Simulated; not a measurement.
**Quasiparticle gap of SnSe2 (1T monolayer)**

Aim: the quasiparticle gap of SnSe2 (1T monolayer), starting from PBE.

Program: an electronic-structure code. Level of theory: PBE, then G0W0 on it, plane waves, PAW. Results are calculated unless marked as measured.

### Step 1. Starting point

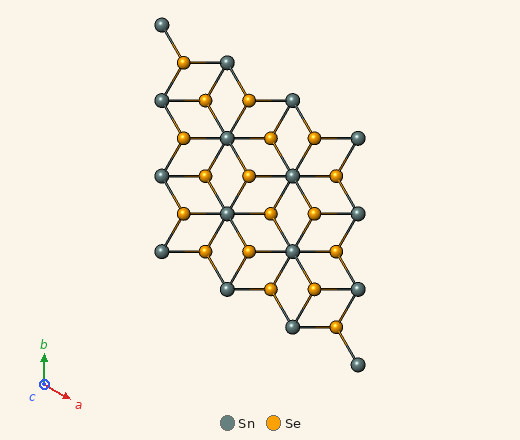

The cell as given, from above (tin teal, selenium orange). 3×3×1 cells are drawn. Some periodic images of atoms are drawn too.

The cell holds 3 atoms: 1 Sn and 2 Se. Cell: a = 3.870 Å, b = 3.870 Å, c = 33.500 Å, α = 90.0°, β = 90.0°, γ = 120.0°. It derives from Se2Sn1. Vacuum lies along c.

The start is a generated structure, not a measured one. At the settings of the band run the largest force is still 0.08 eV/Å. The Coulomb interaction is cut off across the vacuum.

### Step 2. Relaxation

The structure is relaxed first.

This step: DFT, PBE-D3(BJ), plane waves, PAW; PAW set soft_1.

Contents of input.yaml:

```yaml
crystal:
  lattice:
    - [3.87, 0.0, 0.0]
    - [-1.935, 3.3515183126, 0.0]
    - [0.0, 0.0, 33.5]
  atoms:
    - { symbol: Sn, position: [0.0, 0.0, 0.5] }
    - { symbol: Se, position: [0.3333333333, 0.6666666667, 0.5471641791] }
    - { symbol: Se, position: [0.6666666667, 0.3333333333, 0.4528358209] }
  periodic: [true, true, false]
kpoints:
  mp_grid: { grid: [6, 6, 1] }
hamiltonian:
  xc: pbe
  dispersion: d3bj
  pseudopotentials: { kind: paw, paw: { folder: soft_1 } }
scf:
  occupations: { method: fermi_dirac, width: 0.02 }
relax:
  f_tol: 0.01
  max_steps: 100
  cell: {}
```

Launch:

```sh
$ dft run input.yaml --threads 3 --pin off --max-ram 92160MiB --backend cuda --events-out ev --progress --plain --runs-dir out --devices 1 --max-vram 13GiB
```

Numbers of over 12 decimals in the logs are rounded to 6 here.

The program printed:

```text
GPUs: using 1 of 1 available (devices: 1).
Engine: dft, x86_64-unknown-linux-gnu
Pseudopotentials: kind: paw
Pseudopotential: Sn, paw, valence charge 14, recommended cutoff 420 eV (normal), soft_1/Sn.paw
Pseudopotential: Se, paw, valence charge 16, recommended cutoff 420 eV (normal), soft_1/Se.paw
Functional definition: PBE
  parameter kappa = 0.804
  parameter beta = 0.066725
  exchange = pbe_x(kappa = kappa, mu = beta*pi^2/3)
  correlation = pbe_c(beta = beta)
device memory: the entry about to start is reckoned to put 3.4 GiB on a device that reports 34.4 GiB free (of which the cap on the GPU budget leaves the run 13.0 GiB)
GPU FFT provider: cuFFT
GPU libraries: cuBLAS 13.8.2, cuFFT 12.4.0, cuSOLVER 12.3.4
Crystal: 3 atoms, lattice volume = 434.508 Å³
Basis set: ecut = 420 eV, 8607 PW (Γ), exchange–correlation on 54×54×450 points (8 copies of the dense FFT grid, shifted against one another)
Bands: 28, of which v1, the nominal top of the filled ones, is band 23 counted from 1 (22 counted from 0)
Symmetry: 12 space group operations
Space group: P-3m1 (ITA 164), of the structure as read, at distance tolerance 7.6e-5 Å
k-points: 7 of 36
Non-local potential: Sn, projectors of the file, l = 0: 2, l = 1: 2, l = 2: 2, l = 3: 1
Non-local potential: Se, projectors of the file, l = 0: 2, l = 1: 2, l = 2: 3, l = 3: 1
PAW form: soft (Blöchl's): semilocal exchange-correlation on the pseudo side does not see the compensation charge
PAW one-centre angular grid: Sn, 590 points (default); XC on 64 Gauss nodes
PAW one-centre angular grid: Se, 590 points (default); XC on 64 Gauss nodes
Initial density: superposition of atomic densities (neutral atoms: chi_scale 0, normalization atom)
Initial wavefunctions: pseudopotential atomic-orbital guess
GPU buffer pool allocated for 164025 grid points (all kernels)
GPU transforms: local potential and band sums: pruned to the plane-wave sphere, on 25×25×225
Functional: x = pbe(κ = 0.804, μ = 0.219515), c = pbe(β = 0.066725)
iter 1 solved again at ethr=2.34e-3 eV; its pass at ethr=3.10e-3 eV (dr2=1.08e0 eV) is discarded
SCF iter   1: F=—  HF=-16964.501082 eV  |F-HF|=—  |Δ(HF+E_count)|=         —  Δρ=1.27e-2  dr2=1.07e0  ethr=2.34e-3  ⟨swp⟩=1.4  Hψ=1624  notcnv=0
preconditioner: auto → Resta (q_TF=auto, 1.877 Å⁻¹)  ε∞=1.3  [insulator: Δε(μ)=1.142 eV  Ē_g=15.529 eV  σ=0.020 eV  W_gap=1.00  n_scr=26 (ndim 8)  ℏωp=9.1 eV  f_vac=0.790  D(μ)=0.00/eV (n_scr^D=0)  ε∞_Penn≈1.3  vacuum switching on, ρ_ref=1.7e-2 e/Å³]
SCF iter   2: F=—  HF=-16964.235151 eV  |F-HF|=—  |Δ(HF+E_count)|=   2.66e-1  Δρ=5.54e-3  dr2=1.62e-1  ethr=2.33e-3  ⟨swp⟩=4.0  Hψ=373  notcnv=0
SCF iter   3: F=—  HF=-16964.215165 eV  |F-HF|=—  |Δ(HF+E_count)|=   2.00e-2  Δρ=2.96e-3  dr2=3.90e-2  ethr=3.52e-4  ⟨swp⟩=3.6  Hψ=395  notcnv=0  defer=6
SCF iter   4: F=—  HF=-16964.211821 eV  |F-HF|=—  |Δ(HF+E_count)|=   3.34e-3  Δρ=8.69e-4  dr2=2.65e-3  ethr=8.49e-5  ⟨swp⟩=3.0  Hψ=324  notcnv=0  defer=6
SCF iter   5: F=—  HF=-16964.212072 eV  |F-HF|=—  |Δ(HF+E_count)|=   2.50e-4  Δρ=1.34e-4  dr2=6.38e-5  ethr=5.77e-6  ⟨swp⟩=3.3  Hψ=355  notcnv=0  defer=6
SCF iter   6: F=—  HF=-16964.212192 eV  |F-HF|=—  |Δ(HF+E_count)|=   1.21e-4  Δρ=4.09e-5  dr2=6.03e-6  ethr=1.39e-7  ⟨swp⟩=3.6  Hψ=404  notcnv=0  defer=6
SCF iter   7: F=—  HF=-16964.212195 eV  |F-HF|=—  |Δ(HF+E_count)|=   3.00e-6  Δρ=1.16e-5  dr2=2.86e-7  ethr=1.31e-8  ⟨swp⟩=3.4  Hψ=330  notcnv=0  defer=6
SCF iter   8: F=-16964.212196 eV  HF=-16964.212196 eV  |F-HF|=2.15e-10  |Δ(HF+E_count)|=   3.80e-7  Δρ=1.49e-6  dr2=1.09e-8  ethr=2.17e-10  ⟨swp⟩=6.9  Hψ=856  notcnv=0
SCF 1 converged in 8 iterations: F = -16964.212196 eV  dr2 = 1.09e-8
  greatest PAW one-centre occupation: 1.000 electrons in one spin orbital (limit 2), on the Se atom at site 2 (counted from 0), in its partial waves of l = 2
relax step   1: F+E_penalty+E_count = -16964.21219576 eV  Δ(F+E_penalty+E_count) = +0.000e0 eV  max|allowed force component| = 4.542e-2 eV/Å  Δτ_max = 0.0000 Å  P = -0.748 N/m  Ω = 434.508 Å³  fix = [c, alpha, beta]  reactions: c -0.000 N/m  (8 SCF iters, dr2 threshold 1.00e-7 eV, accepted)
[...]
relax step   2: F+E_penalty+E_count = -16964.21545362 eV  Δ(F+E_penalty+E_count) = -3.258e-3 eV  max|allowed force component| = 2.028e-1 eV/Å  Δτ_max = 0.0396 Å  P = -0.323 N/m  Ω = 425.324 Å³  energy of the carried Pulay correction = +1.062e-4 eV  fix = [c, alpha, beta]  reactions: c -0.000 N/m  (6 SCF iters, dr2 threshold 3.00e-7 eV, accepted)
[...]
relax step   3: F+E_penalty+E_count = -16964.21964911 eV  Δ(F+E_penalty+E_count) = -4.195e-3 eV  max|allowed force component| = 2.765e-2 eV/Å  Δτ_max = 0.0199 Å  P = -0.144 N/m  Ω = 426.204 Å³  energy of the carried Pulay correction = +9.589e-5 eV  fix = [c, alpha, beta]  reactions: c -0.000 N/m  (5 SCF iters, dr2 threshold 3.00e-7 eV, accepted)
[...]
relax step   4: F+E_penalty+E_count = -16964.21983711 eV  Δ(F+E_penalty+E_count) = -1.880e-4 eV  max|allowed force component| = 4.332e-4 eV/Å  Δτ_max = 0.0017 Å  P = -0.026 N/m  Ω = 425.377 Å³  energy of the carried Pulay correction = +1.055e-4 eV  fix = [c, alpha, beta]  reactions: c -0.000 N/m  (4 SCF iters, dr2 threshold 4.78e-8 eV, accepted)
[...]
relax step   5: F+E_penalty+E_count = -16964.21973081 eV  Δ(F+E_penalty+E_count) = +1.063e-4 eV  max|allowed force component| = 4.341e-4 eV/Å  Δτ_max = 0.0000 Å  P = -0.026 N/m  Ω = 425.377 Å³  fix = [c, alpha, beta]  reactions: c -0.000 N/m  stress off target by 2.58e-2 N/m on what of the cell is left free  SCF on the basis re-selected at this cell (its energy is not comparable with the rows above)  (6 SCF iters)
basis re-selected at this cell: Δ(F+E_penalty+E_count) = +1.063e-4 eV, ΔP = +0.000 N/m vs the last step (what re-selecting the basis moved, of the pressure what is left beyond the Pulay correction that the steps carried, after the strain that the cell walked since its last selection, with what the two solves' SCF thresholds leave and, on support functions, any second-order correction that the steps lacked; it is no m [...]
SCF converged after 6 iterations
Free energy (F): -16964.219731 eV
Harris-Foulkes:  -16964.219731 eV  (|F-HF|=3.27e-11)
Internal energy: -16964.219731 eV  (E = F + TS)
E sigma→0 (E₀):  -16964.219731 eV
Fermi energy:    -5.580944 eV
--- Per-component energies (eV) ---
  E_band       = -1498.825307
  E_kinetic    = 389.212805
  E_local      = -108098.218608  (includes V_loc(G=0)·N_el)
  E_nonlocal   = -563.661066
  E_hartree    = 53868.374535
  E_xc         = -295.030939
  E_vxc        = -259.745434  (∫ρ·V_xc dr)
  E_paw        = -8631.801170  (= ΣΔE_a)
  E_vpaw       = -703.161947  (= ΣTr[D̂ρ^β])
  E_aug_tail   = -0.000471  (compensation charges beyond the density's cutoff)
  E_ewald      = 46367.660798
  E_disp       = -0.755613  (pairwise vdW)
  E_smearing   = -0.000000  (= −TS)
  E_closure    = -0.000000  (closes the sum)
  Σ components = -16964.219731   (vs F -16964.219731, Δ=0.00e0)
--- Forces (eV/Å), atoms counted from 1 ---
  atom   1  Sn     0.00000000     0.00000000     0.00000000
  atom   2  Se    -0.00000000    -0.00000000    -0.00043405
  atom   3  Se    -0.00000000     0.00000000     0.00043405
  max |Σ_I F_I| component: 2.31e-18 eV/Å
--- 2D stress c σ (N/m, compression-positive) ---
       -0.025806       0.000000       0.000000
       -0.000000      -0.025806       0.000000
        0.000000       0.000000      -0.000000
  P = ½ c Tr σ = -0.0258 N/m
--- Band table (eV; the first three rows and the last of 7) ---
  k-point 0: bands = [... 19 lower, -6.4302, -6.4302, -6.0430, -6.0430, -4.3817, -2.8576, -1.3478, -1.3478, ... 1 higher]
  k-point 1: bands = [... 19 lower, -7.2254, -7.0878, -6.9373, -5.9809, -3.7342, -2.1120, -1.0361 (-1.0361°), -0.8102, ... 1 higher]
  k-point 2: bands = [... 19 lower, -8.2314, -7.8640, -6.7286, -6.1903, -4.6769, -1.8000, -0.5928, -0.2721, ... 1 higher]
  k-point 6: bands = [... 19 lower, -9.6012, -9.2337, -6.8416, -6.8416, -4.1754, -0.7481, -0.7481, 0.6120, ... 1 higher]
  ° read free of the cell's end (the report's vacuum.weakly_bound_levels)
--- Relaxed structure (4 steps of the walk, 4 accepted, 1 SCFs on fresh bases) ---
  F+E_penalty+E_count = -16964.21973081 eV   max|allowed force component| = 4.341e-4 eV/Å   (the final SCF, on the basis selected at the relaxed cell)
  cell:  # Å, volume = 425.3766 Å³
    - [3.829121, 0, 0]
    - [-1.914560, 3.316116, 0]
    - [0, 0, 33.5]
  atoms:
    - { symbol: Sn, position: [0, 0, 0.5] }
    - { symbol: Se, position: [0.333333, 0.666667, 0.547704] }
    - { symbol: Se, position: [0.666667, 0.333333, 0.452296] }
```

It took 27 s on 1 × NVIDIA H100 80GB HBM3 (shared by 6 runs) with 3 threads of AMD EPYC 7R13 (Zen 3), shared host; peak memory 1 GiB; 53 s of CPU time.

The steps of the relaxation:

```csv
step,energy less that of the first step (eV),largest force component (eV/Å),volume (Å³)
1,0.0000,0.0454,434.51
2,-0.0033,0.2028,425.32
3,-0.0075,0.0276,426.20
4,-0.0076,0.0004,425.38
5*,-0.0075,0.0004,425.38
```

Relaxation steps marked * repeat the geometry before them on a plane-wave basis chosen anew for their cell, so energy and pressure can jump there.

Forces are held to the 12 operations that the run works with; a distortion that breaks them can't arise in this run.

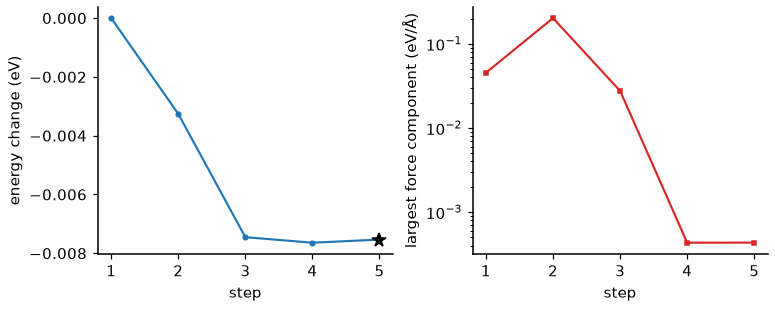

Energy and largest force along the relaxation. Stars mark steps on a basis chosen anew.

```csv
cell as run,before,after,change
a (Å),3.870,3.829,-1.1 %
b (Å),3.870,3.829,-1.1 %
```

The atoms that moved most (Å, along periodic axes as changes of fractional coordinates times the final cell, across vacuum about the mean position):

```csv
atom,dx,dy,dz,length
Se2,0.000,0.000,0.018,0.018
Se3,0.000,0.000,-0.018,0.018
```

Final coordinates:

```
Sn Se
1.0
     3.82912    0.00000    0.00000
    -1.91456    3.31612    0.00000
     0.00000    0.00000   33.50000
Sn Se
1 2
Direct
  0.00000 0.00000 0.50000
  0.33333 0.66667 0.54770
  0.66667 0.33333 0.45230
```

The program's warnings for this run: band table not solved further.

### Step 3. Bands along the symmetry lines

Levels along a band path and on the mesh show where this functional puts the band edges.

This step: DFT, PBE, plane waves, PAW; PAW set soft_1.

The cell differs from the one that the last finished run ended in (c 33.500 → 29.600 Å).

Contents of input.yaml:

```yaml
crystal:
  lattice:
    - [3.8291208145, 0.0, 0.0]
    - [-1.9145604073, 3.3161158995, 0.0]
    - [0.0, 0.0, 29.6]
  atoms:
    - { symbol: Sn, position: [0.0, 0.0, 0.5] }
    - { symbol: Se, position: [0.3333333333, 0.6666666667, 0.5539893705] }
    - { symbol: Se, position: [0.6666666667, 0.3333333333, 0.4460106295] }
  periodic: [true, true, false]
kpoints:
  mp_grid: { grid: [6, 6, 1] }
  band_path:
    path:
      - [0, 0, 0]
      - [0.5, 0, 0]
      - [0.3333333333333, 0.3333333333333, 0]
      - [0, 0, 0]
    npoints: 10
hamiltonian:
  xc: pbe
  pseudopotentials: { kind: paw, paw: { folder: soft_1 } }
scf:
  occupations: { method: fermi_dirac, width: 0.02 }
  n_extra_bands: 5
output:
  eigenvalues: true
  forces: true
  stress: true
  write_density: true
  write_potential: true
  elf: true
  volumetric_format: npy
```

The program printed:

```text
[...]
GPUs: using 1 of 1 available (devices: 1).
[...]
GPU FFT provider: cuFFT
GPU libraries: cuBLAS 13.8.2, cuFFT 12.4.0, cuSOLVER 12.3.4
Crystal: 3 atoms, lattice volume = 375.855 Å³
Basis set: ecut = 420 eV, 7323 PW (Γ), exchange–correlation on 54×54×400 points (8 copies of the dense FFT grid, shifted against one another)
Bands: 28, of which v1, the nominal top of the filled ones, is band 23 counted from 1 (22 counted from 0)
Symmetry: 12 space group operations
[...]
k-points: 7 of 36
[...]
GPU buffer pool allocated for 145800 grid points (all kernels)
[...]
SCF iter   8: F=-16963.464118 eV  HF=-16963.464118 eV  |F-HF|=3.54e-9  |Δ(HF+E_count)|=   2.92e-7  Δρ=1.34e-6  dr2=7.17e-9  ethr=2.17e-10  ⟨swp⟩=22.1  Hψ=2030  notcnv=0
SCF 1 converged in 8 iterations: F = -16963.464118 eV  dr2 = 7.17e-9
[...]
NSCF: frozen V_eff on 31 k-points
SCF converged after 8 iterations
Free energy (F): -16963.464118 eV
[...]
Internal energy: -16963.464118 eV  (E = F + TS)
E sigma→0 (E₀):  -16963.464118 eV
Fermi energy:    -5.580858 eV
[...]
--- Forces (eV/Å), atoms counted from 1 ---
  atom   1  Sn     0.00000000     0.00000000     0.00000000
  atom   2  Se    -0.00000000    -0.00000000     0.08050201
  atom   3  Se     0.00000000     0.00000000    -0.08050201
  max |Σ_I F_I| component: 1.16e-18 eV/Å
--- 2D stress c σ (N/m, compression-positive) ---
        0.984532       0.000000       0.000000
        0.000000       0.984532       0.000000
        0.000000       0.000000       0.000000
  P = ½ c Tr σ = 0.9845 N/m
--- Band table (eV; the first three rows and the last of 7) ---
  k-point 0: bands = [... 19 lower, -6.4301, -6.4301, -6.0430, -6.0430, -4.3816, -2.8576, -1.3477, -1.3477, ... 1 higher]
  k-point 1: bands = [... 19 lower, -7.2254, -7.0877, -6.9372, -5.9808, -3.7341, -2.1119, -1.0361 (-1.0361°), -0.8101, ... 1 higher]
  k-point 2: bands = [... 19 lower, -8.2313, -7.8639, -6.7285, -6.1902, -4.6768, -1.7999, -0.5927, -0.2720, ... 1 higher]
  k-point 6: bands = [... 19 lower, -9.6012, -9.2336, -6.8415, -6.8415, -4.1753, -0.7480, -0.7480, 0.6121, ... 1 higher]
  ° read free of the cell's end (the report's vacuum.weakly_bound_levels)
```

Elapsed: 16 s, on 1 × NVIDIA H100 80GB HBM3 (shared by 6 runs) with 3 threads; peak memory 1 GiB; 23 s of CPU time.

Reading the cycles: dr2 is the Hartree energy of the density residual (eV), the measure of convergence; HF is the Harris–Foulkes estimate of the energy, which meets the free energy F at convergence.

This step gave:

| Quantity | Value |
| --- | --- |
| filled bands | 23 |
| gap | 0.7749 eV |
| valence top at | k = (0.100, 0.000, 0.000) |
| conduction bottom at | M |
| least direct gap | 1.118 eV |
| cell height | 29.60 Å |
| thickness between outer atoms | 3.196 Å |
| ionisation potential (top face) | 5.970 eV |
| electron affinity (top face) | 5.195 eV |

Over mesh and path the gap is 0.775 eV, from k = (0.100, 0.000, 0.000) to k = (0.500, 0.000, 0.000). The least direct gap found is 1.118 eV, at k = (0.500, 0.000, 0.000). On the 6×6×1 mesh alone the same run gives 0.786 eV, so that mesh misses an edge of PBE: 0.786 − 0.775 = +0.011 eV.

Electronic bands along the path, in eV, zero at the top of the highest nominally filled band:

```csv
point,band 20,band 21,band 22,band 23,band 24,band 25,band 26,band 27
Γ,-0.46,-0.46,-0.07,-0.07,1.59,3.11,4.62,4.62
M,-2.32,-2.19,-0.75,-0.34,0.77,4.08,5.35,5.62
K,-3.63,-3.26,-0.87,-0.87,1.79,5.22,5.22,6.58
Γ,-0.46,-0.46,-0.07,-0.07,1.59,3.11,4.62,4.62
```

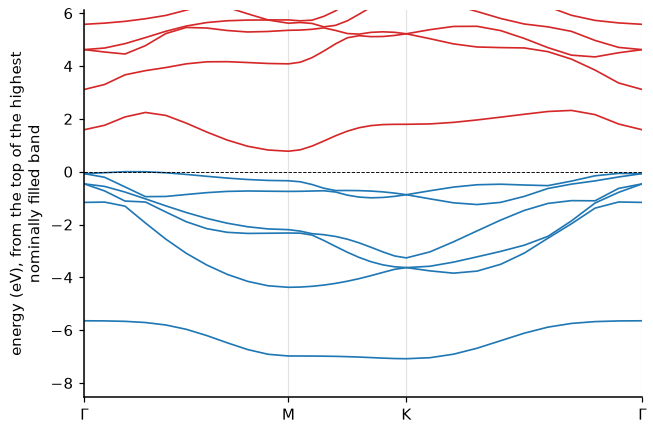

Electronic bands along the path; lines of filled and empty bands in two colours.

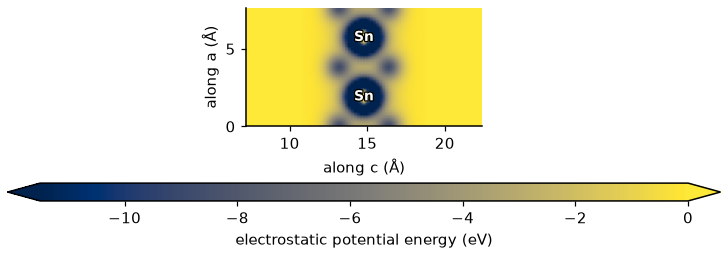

Electrostatic potential energy in the ca plane at fractional y = 0.000, with atoms of Sn within 0.2 Å of it. With pseudopotentials it is smooth inside the atoms' cores, unlike the true potential. The map starts off the cell's origin, so that atoms lie inside it. The far vacuum is left out of the map.

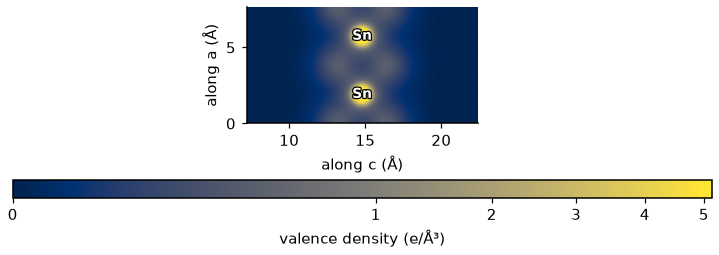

Valence density in the ca plane at fractional y = 0.000, with atoms of Sn within 0.2 Å of it. It is the smooth field of the valence electrons, not physical close to the nuclei. The map starts off the cell's origin, so that atoms lie inside it. The colour scale is stretched toward low values. The far vacuum is left out of the map.

[end of part 1 of 2]

[Paths, hosts, dates, memory and timing lines, banners, echoed tables and standing remarks are left out of the program output.]

[Logs are printed without paths, hosts, clocks, repeated set-up lines and the standing remarks that a program may print on its own settings, such as how far it seeks lower states.]

[Runs of the session that timed out or met a known fault of the program may be left out.]

[Cells called generated may have been cut or substituted from an entry of the Crystallography Open Database or the Materials Project.]

[Hosts, paths, dates, database ids (printed as entryN), source tags and the programs' standing remarks are cut or masked in the printed files.]
